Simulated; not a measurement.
A series of calculations on WH$_{6}$Cl

## 1. Relaxation

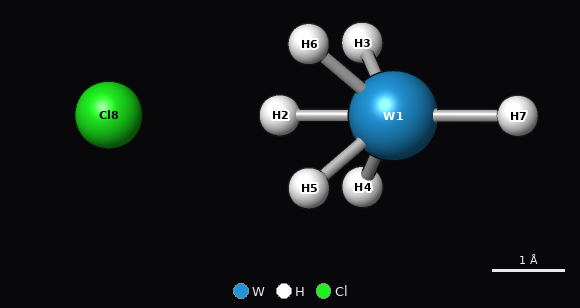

This is the input geometry for a relaxation of WH₆Cl (multiplicity 2). Style: ball-and-stick. Shown at a tilt.

The run was meant to prepare an end point of a later path (reaction) calculation, from a guessed geometry; whether the relaxed structure still is that end point isn't judged here.

Level of theory: UHF/def2-SVP.

Input
```yaml
crystal:
  periodic: [false, false, false]
  atoms:
    - { symbol: W, position_ang: [0.0, 0.0, -0.464505] }
    - { symbol: H, position_ang: [0.0, 0.0, 1.24511] }
    - { symbol: H, position_ang: [1.423989, -0.000116, 0.40622] }
    - { symbol: H, position_ang: [-0.000116, 1.423987, 0.406223] }
    - { symbol: H, position_ang: [-1.423989, 0.000116, 0.40622] }
    - { symbol: H, position_ang: [0.000116, -1.423987, 0.406223] }
    - { symbol: H, position_ang: [0.0, 0.0, -2.333742] }
    - { symbol: Cl, position_ang: [0.0, 0.0, 3.818251] }
magnetization:
  spin_polarized: true
  initial_magnetization: 1
basis:
  gaussian: { orbitals: def2-SVP }
hamiltonian:
  xc: hf
relax:
  f_tol: 0.03
  max_steps: 50
```

Run as
```bash
dft run input.yaml --threads 1 --pin off --max-ram 2048MiB --backend cpu --events-out ev --progress --plain --runs-dir out
```

Where does the relaxation end?

Answer. Over 6 geometry steps the energy falls by 0.029 eV. The largest force component goes from 0.41 to 0.013 eV/Å. The largest move after the best rigid fit is that of Cl8, 0.59 Å. By element the largest moves are Cl 0.59 Å, H 0.11 Å, W 0.08 Å. Among the contacts that change: W1–H2 1.710 → 1.686 Å, W1–H7 1.869 → 1.876 Å. The run took 36 s on 1 thread of Arm Neoverse V2 (shared host), peak memory 0.18 GiB.

The structure at the end:

```xyz
8

W     0.0000    0.0000   -0.5470
H     0.0000    0.0000    1.1389
H     1.4215    0.0000    0.3283
H     0.0000    1.4215    0.3283
H    -1.4215    0.0000    0.3283
H     0.0000   -1.4215    0.3283
H     0.0000    0.0000   -2.4231
Cl    0.0000    0.0000    4.4078
```

After the run, drawn alike:

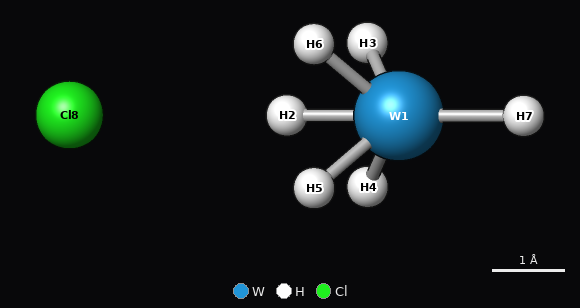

Limits of the set-up: the start holds two separate molecules, 2.6 Å apart at their closest, whose relative position is a soft coordinate and is computed without a dispersion correction; Hartree-Fock leaves out electron correlation.

## 2. Relaxation

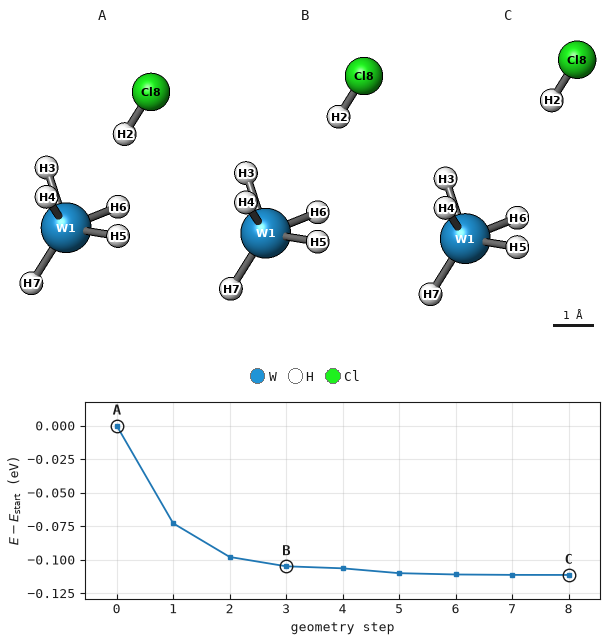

Frames of a relaxation of WH₆Cl (multiplicity 2), marked on the history of the run. The picture is a ball-and-stick view, seen from a free direction.

The run was meant to prepare an end point of a later path (reaction) calculation, from a guessed geometry; whether the relaxed structure still is that end point isn't judged here.

Level of theory: UHF/def2-SVP.

Input file:
```yaml
crystal:
  periodic: [false, false, false]
  atoms:
    - { symbol: W, position_ang: [0.0, 0.0, -0.598707] }
    - { symbol: H, position_ang: [0.0, 0.0, 2.328399] }
    - { symbol: H, position_ang: [1.479737, -3.3e-05, 0.212064] }
    - { symbol: H, position_ang: [-3.3e-05, 1.479737, 0.212064] }
    - { symbol: H, position_ang: [-1.479737, 3.3e-05, 0.212064] }
    - { symbol: H, position_ang: [3.3e-05, -1.479737, 0.212064] }
    - { symbol: H, position_ang: [0.0, 0.0, -2.335493] }
    - { symbol: Cl, position_ang: [0.0, 0.0, 3.647545] }
magnetization:
  spin_polarized: true
  initial_magnetization: 1
basis:
  gaussian: { orbitals: def2-SVP }
hamiltonian:
  xc: hf
relax:
  f_tol: 0.03
  max_steps: 50
```

Command:
```bash
dft run input.yaml --threads 1 --pin off --max-ram 2048MiB --backend cpu --events-out ev --progress --plain --runs-dir out
```

Question: What happens along the run?

Answer: The atom that moves furthest after the best rigid fit is H2 (1.05 Å). Largest moves by element: H 1.05 Å, Cl 1.01 Å, W 0.34 Å. Some distances before and after: W1–H2 2.927 → 4.322 Å, H2–Cl8 1.319 → 1.271 Å. After 8 geometry steps the energy has fallen by 0.111 eV. The largest force component goes from 1.7 to 0.0057 eV/Å. From step 0 to 3: H2 moves most (0.55 Å), energy −0.105 eV. From step 3 to 8: H and Cl atoms move most (0.51 Å), energy −0.006 eV.

Limits of the set-up: the start holds two separate molecules, 2.6 Å apart at their closest, whose relative position is a soft coordinate and is computed without a dispersion correction; Hartree-Fock leaves out electron correlation.

## 3. Path

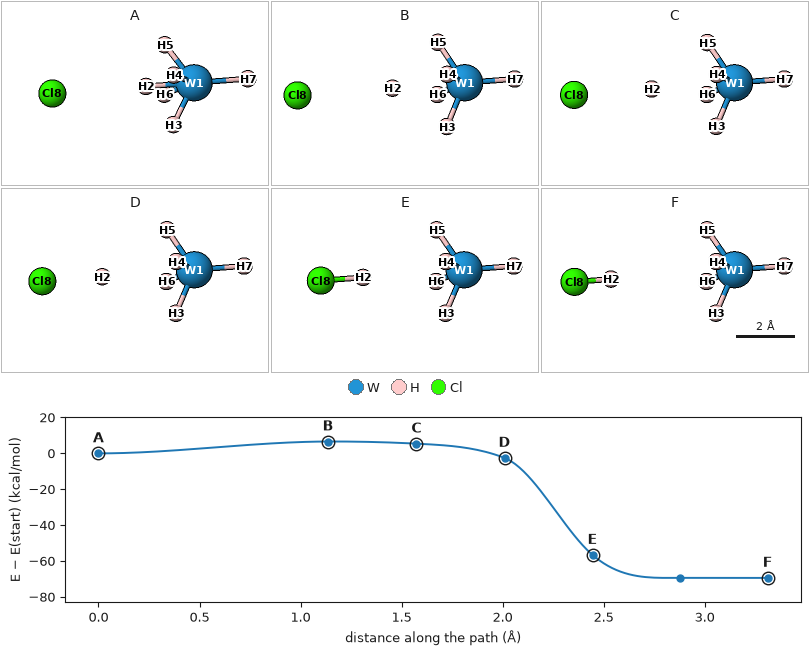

A search for the minimum-energy path of WH$_{6}$Cl (multiplicity 2), made up at the start of WH6 and Cl by the nudged elastic band. Images are numbered from 0 (start) to 6 (end). Frames A to F are images 0, 1, 2, 3, 4, 6. Style: ball-and-stick. Shown at a tilt.

Level of theory: UHF/def2-SVP.

Input file:
```yaml
crystal:
  periodic: [false, false, false]
  atoms:
    - { symbol: W, position_ang: [0.0, 0.0, -0.547] }
    - { symbol: H, position_ang: [0.0, 0.0, 1.138908] }
    - { symbol: H, position_ang: [1.421536, -9.0e-06, 0.328339] }
    - { symbol: H, position_ang: [-9.0e-06, 1.421534, 0.328342] }
    - { symbol: H, position_ang: [-1.421536, 9.0e-06, 0.328339] }
    - { symbol: H, position_ang: [9.0e-06, -1.421534, 0.328342] }
    - { symbol: H, position_ang: [0.0, 0.0, -2.423064] }
    - { symbol: Cl, position_ang: [0.0, 0.0, 4.407794] }
magnetization:
  spin_polarized: true
  initial_magnetization: 1
basis:
  gaussian: { orbitals: def2-SVP }
hamiltonian:
  xc: hf
neb:
  order_check: false
  images: 5
  f_tol: 0.05
  max_iterations: 60
  final_atoms:
    - { symbol: W, position_ang: [0.0, 0.0, -0.93902725] }
    - { symbol: H, position_ang: [0.0, 0.0, 3.38306375] }
    - { symbol: H, position_ang: [1.484003, 0.0, -0.13273625] }
    - { symbol: H, position_ang: [0.0, 1.484003, -0.13273625] }
    - { symbol: H, position_ang: [-1.484003, 0.0, -0.13273625] }
    - { symbol: H, position_ang: [0.0, -1.484003, -0.13273625] }
    - { symbol: H, position_ang: [0.0, 0.0, -2.67764925] }
    - { symbol: Cl, position_ang: [0.0, 0.0, 4.65455775] }
  initial_path:
    images:
      - { positions_ang: [[0.0, 0.0, -0.547], [0.0, 0.0, 1.138908], [1.421536, -9.0e-06, 0.328339], [-9.0e-06, 1.421534, 0.328342], [-1.421536, 9.0e-06, 0.328339], [9.0e-06, -1.421534, 0.328342], [0.0, 0.0, -2.423064], [0.0, 0.0, 4.407794]] }
      - { positions_ang: [[0.0, 0.0, -0.36466667], [0.0, 0.0, 1.41593867], [1.521024, -6.0e-06, 0.21889267], [-6.0e-06, 1.52102267, 0.21889467], [-1.521024, 6.0e-06, 0.21889267], [6.0e-06, -1.52102267, 0.21889467], [0.0, 0.0, -2.18870933], [0.0, 0.0, 4.15186267]] }
      - { positions_ang: [[0.0, 0.0, -0.18233333], [0.0, 0.0, 1.69296933], [1.620512, -3.0e-06, 0.10944633], [-3.0e-06, 1.62051133, 0.10944733], [-1.620512, 3.0e-06, 0.10944633], [3.0e-06, -1.62051133, 0.10944733], [0.0, 0.0, -1.95435467], [0.0, 0.0, 3.89593133]] }
      - { positions_ang: [[0.0, 0.0, 0.0], [0.0, 0.0, 1.97], [1.72, 0.0, 0.0], [0.0, 1.72, 0.0], [-1.72, 0.0, 0.0], [0.0, -1.72, 0.0], [0.0, 0.0, -1.72], [0.0, 0.0, 3.64]] }
      - { positions_ang: [[0.0, 0.0, -0.31300908], [0.0, 0.0, 2.44102125], [1.64133433, 0.0, -0.04424542], [0.0, 1.64133433, -0.04424542], [-1.64133433, 0.0, -0.04424542], [0.0, -1.64133433, -0.04424542], [0.0, 0.0, -2.03921642], [0.0, 0.0, 3.97818592]] }
      - { positions_ang: [[0.0, 0.0, -0.62601817], [0.0, 0.0, 2.9120425], [1.56266867, 0.0, -0.08849083], [0.0, 1.56266867, -0.08849083], [-1.56266867, 0.0, -0.08849083], [0.0, -1.56266867, -0.08849083], [0.0, 0.0, -2.35843283], [0.0, 0.0, 4.31637183]] }
      - { positions_ang: [[0.0, 0.0, -0.93902725], [0.0, 0.0, 3.38306375], [1.484003, 0.0, -0.13273625], [0.0, 1.484003, -0.13273625], [-1.484003, 0.0, -0.13273625], [0.0, -1.484003, -0.13273625], [0.0, 0.0, -2.67764925], [0.0, 0.0, 4.65455775]] }
```

Command:
```bash
dft run input.yaml --threads 1 --pin off --max-ram 2048MiB --backend cpu --events-out ev --progress --plain --runs-dir out
```

**Describe the mechanism and the energy profile.**

Forward barrier 6.6 kcal/mol, backward barrier 76.0 kcal/mol, with image 1 at the top; the reaction energy is −69.4 kcal/mol. A hydrogen atom shifts from one atom to another. Breaking: W1–H2 (1.69 → 2.53 at the top → 4.32 Å). Forming: H2–Cl8 (3.27 → 3.32 at the top → 1.27 Å). The band converged in 60 iterations. The largest component of the band force went from 10 to 0.031 eV/Å. The climbing image converged on the top of the path. Its vibrational analysis gives 3 imaginary modes over 30i cm⁻¹, so it isn't confirmed as a transition state.

Limits of the set-up: the start holds two separate molecules, 3.3 Å apart at their closest, whose relative position is a soft coordinate and is computed without a dispersion correction; Hartree-Fock leaves out electron correlation.
